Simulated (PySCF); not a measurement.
**C4H6F2Ge (SMILES C=[CH][Ge]([F])([F])[CH]=C): density, localisation and related maps**

The calculation's input:

```
{"job": {"kind": "uv", "xc": "wB97X-D", "basis": "def2-SVPD", "ip": true, "nstates": 15}, "charge": 0, "multiplicity": 1}
Ge    -0.357899     0.487984    -0.407040
C     -0.690559     0.725324     1.466401
C     -1.518843    -0.101158     2.111370
H     -0.192451     1.541733     2.001542
H     -2.027754    -0.920485     1.593072
H     -1.724621     0.010180     3.181555
C      1.414453     0.162526    -1.062345
C      1.684761    -0.954594    -1.743083
H      2.201138     0.900778    -0.870192
H      0.909775    -1.701132    -1.944937
H      2.687941    -1.165815    -2.128531
F     -1.032620     1.835961    -1.273113
F     -1.322701    -0.873412    -0.902511
```

Command:

```sh
OMP_NUM_THREADS=1 python probes_run.py task.json out
```

Geometry: PBE0-D3(BJ)/def2-SVP.

These are results of wB97X-D/def2-SVPD, SCF density, gas phase (PySCF 2.14.0), not measurements.

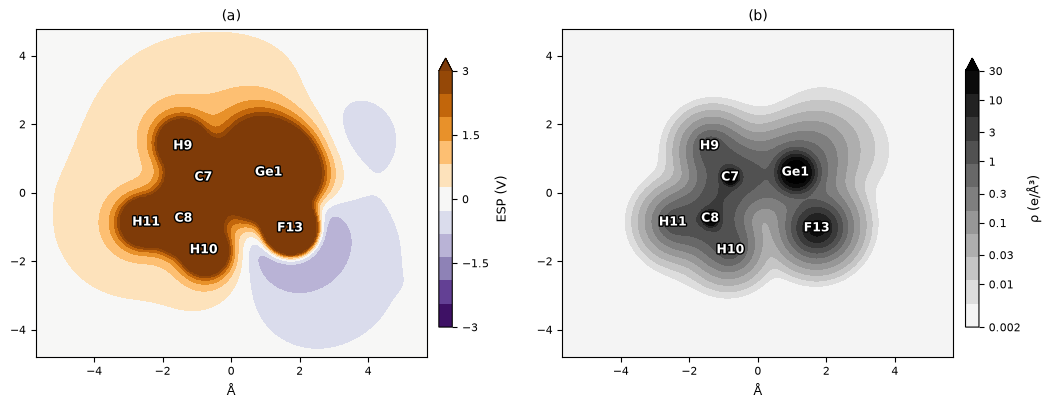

Figure 1. (a) electrostatic potential; (b) electron density on the plane of atoms C7, C8 and H11.

> Read the bonding off the picture.

Atoms in the plane: Ge, C, H and F. C–C (1.34 Å): ρ at the midpoint is about 2.3 e/Å³. Ge–F (1.74 Å): the density is about 0.9 e/Å³ at the midpoint. C–Ge (1.92 Å): the density is about 0.96 e/Å³ at the midpoint. C–H (1.09 Å): the density is about 2 e/Å³ at the midpoint. In this plane, outside the dense part of the molecule, the potential is most negative (−1.3 V) near F13.

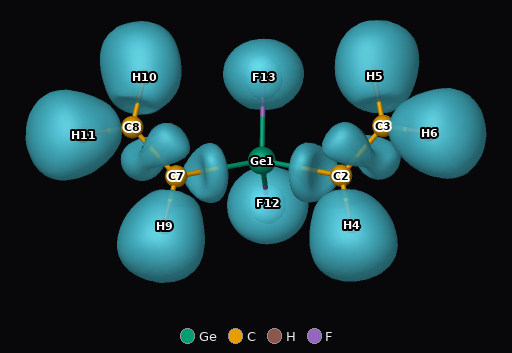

Figure 2. Isosurface of the electron localisation function at 0.75 (cyan), seen across its widest extent. Only the valence region is drawn (cores and ρ < 0.01 e/Å³ removed).

> Identify the bonds, lone pairs and shells in this picture.

The surface consists of two regions between bonded C–C atoms (shared pairs), six regions around hydrogen nuclei, two lobes of the valence shell of C pointing towards Ge (polar bonds) and two regions wrapped around F (the valence shell of each).


C–C (1.34 Å): the ELF peaks at about 0.95 between the atoms; a multiple bond. Ge–F (1.74 Å): the ELF peaks at about 0.80 in the valence shell of F, 0.5 Å from its nucleus, and is about 0.20 at the midpoint.

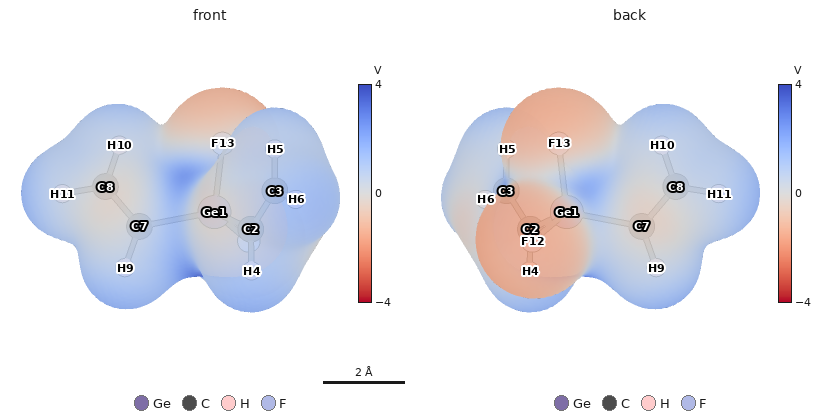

Figure 3. The molecular electrostatic potential painted on the density surface at 0.004 e/bohr³, seen from the front and from behind; the colour scale runs from red (negative) to blue (positive).

> Where is the surface potential most negative and most positive?

The most negative region (about −1.5 V) lies over F12, the most positive (about +3.1 V) over Ge1.

> How polar is the molecule by this calculation?

Its dipole moment is 3.41 D.

Timing: the TDDFT wB97X-D/def2-SVPD run behind this (13 atoms in its input) took 2.9 min of wall time on one thread of Arm Neoverse V1, with a peak memory of 1.2 GiB. The host was shared with other jobs, which can slow a run.
